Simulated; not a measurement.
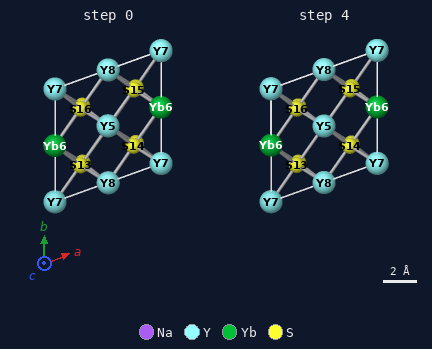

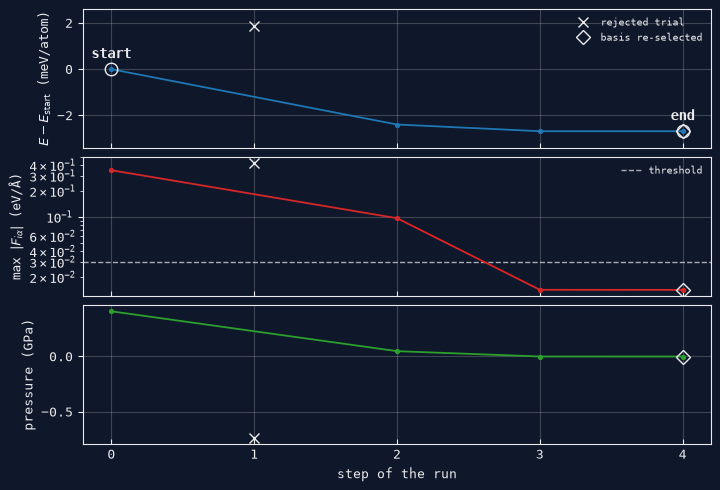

First and last geometry of a relaxation of crystalline Na4YbY3S8 (a generated structure, set up in P1), with the history of the run. A ball-and-stick model of the cell of the calculation, reduced to other axes, seen along the c axis. Lengths and directions refer to the drawn axes.

Method: DFT PBE+U, scalar-relativistic, plane waves, PAW.

The input:
```yaml
crystal:
  lattice:
    - [-7.9655196787, 0.0, 0.0]
    - [-3.9827598393, 6.8983423961, -1.6e-09]
    - [-3.9827598393, 2.2994474638, -6.6541210772]
  atoms:
    - { symbol: Na, position: [-0.0064110027, 0.4949755422, 0.5048822196] }
    - { symbol: Na, position: [-0.0007025827, 0.0067309985, 0.4997731618] }
    - { symbol: Na, position: [0.4962379605, 0.4994866236, 0.4998066923] }
    - { symbol: Na, position: [0.5014695396, 0.0009637327, 0.5014628561] }
    - { symbol: "Y", position: [0.5020205088, -0.0007557103, -0.000348427] }
    - { symbol: Yb, position: [0.4979852755, 0.5025242152, 0.002985102], spin: 1.0 }
    - { symbol: "Y", position: [-0.0015455039, -0.0025592963, 0.0047167586] }
    - { symbol: "Y", position: [-0.0034366948, 0.4994945816, 0.0028841964] }
    - { symbol: S, position: [0.7550268336, 0.2602038468, 0.2243795963] }
    - { symbol: S, position: [0.7636979455, 0.757180201, 0.2225151584] }
    - { symbol: S, position: [0.2584611986, 0.2568068766, 0.2251343586] }
    - { symbol: S, position: [0.2608184805, 0.7569680671, 0.2201762926] }
    - { symbol: S, position: [0.2397408242, 0.7453742846, 0.7744309806] }
    - { symbol: S, position: [0.2437811997, 0.2425878321, 0.7748216565] }
    - { symbol: S, position: [0.7412832391, 0.739720903, 0.7766998588] }
    - { symbol: S, position: [0.7414980614, 0.2396230486, 0.778797752] }
basis:
  ecutwfc: 420
kpoints:
  mp_grid: { grid: [3, 3, 4] }
hamiltonian:
  xc: pbe
  hubbard: { sites: [{ species: Yb, l: f, u_eff: 4.0 }] }
scf:
  occupations: { method: gaussian, width: 0.05 }
  lower_state_search: "off"
output:
  forces: true
  stress: true
  eigenvalues: true
  populations: true
  hubbard: { sites: [{ species: Yb, l: f }] }
  write_density: true
  write_potential: true
  elf: true
  volumetric_format: npy
magnetization:
  spin_polarized: true
relax:
  adjacent_minimum: "off"
  f_tol: 0.03
  max_steps: 45
  cell: { stress_tol: 0.2 }
checkpoint:
  read: start.run
  write: ck
  compress: false
  write_wavefunctions: false
  write_every: 100000
```

Run as
```bash
dft run input.yaml --threads 8 --pin off --max-ram 14336MiB --backend cpu --events-out ev --progress --plain --runs-dir out
```

Question: Did the run converge, and what did it change?

Answer: It converged. Na1 moves most relative to the cell: 0.063 Å along [−3 3 −2]. By element the largest moves are Na 0.063 Å, S 0.053 Å, Y 0.027 Å, Yb 0.025 Å. The drawn cell changes at constant volume: a 7.966 → 7.964 Å (0.0 %), b 7.966 → 7.971 Å (+0.1 %), c 8.089 → 8.084 Å (−0.1 %). Among the contacts that change: Na1–S12 3.012 → 2.937 Å, Yb6–S12 2.678 → 2.739 Å, Na3–S10 2.986 → 2.926 Å, Y7–S10 2.698 → 2.754 Å. Bond angles that change, for instance: S10–Na1–S14 176.6° → 179.9°, S10–Na1–S16 97.1° → 94.2°, Na1–S10–Y5 172.5° → 175.2°. Over 2 accepted moves (4 points after the start) the energy falls by 2.7 meV per atom. Largest force component: 0.35 eV/Å at the start, 0.014 eV/Å at the end. Pressure: 0.41 GPa at the start and 0.00 GPa at the end. The line search rejected the trial step at point 1 of the run. The SCF was repeated once at an unchanged geometry on a basis and grid sized afresh for the cell, which shifted the energy by less than 0.05 meV per atom at most. The run may lie on a higher electronic state than the lowest, so the end point isn't shown to be the ground-state structure. Cost: 9.3 min on 8 threads of Arm Neoverse V2, on a shared host, peak memory 3.8 GiB.

```json
{"step": "0", "E − E(0), meV/atom": "0.00", "largest force component, eV/Å": "0.3505", "pressure, GPa": "0.41", "volume, Å³/atom": "22.852", "note": ""}
{"step": "1", "E − E(0), meV/atom": "1.89", "largest force component, eV/Å": "0.4230", "pressure, GPa": "-0.74", "volume, Å³/atom": "23.037", "note": "rejected"}
{"step": "2", "E − E(0), meV/atom": "-2.40", "largest force component, eV/Å": "0.0970", "pressure, GPa": "0.05", "volume, Å³/atom": "22.885", "note": ""}
{"step": "3", "E − E(0), meV/atom": "-2.69", "largest force component, eV/Å": "0.0143", "pressure, GPa": "0.00", "volume, Å³/atom": "22.862", "note": ""}
{"step": "4", "E − E(0), meV/atom": "-2.69", "largest force component, eV/Å": "0.0142", "pressure, GPa": "0.00", "volume, Å³/atom": "22.862", "note": "same geometry, new basis"}
```
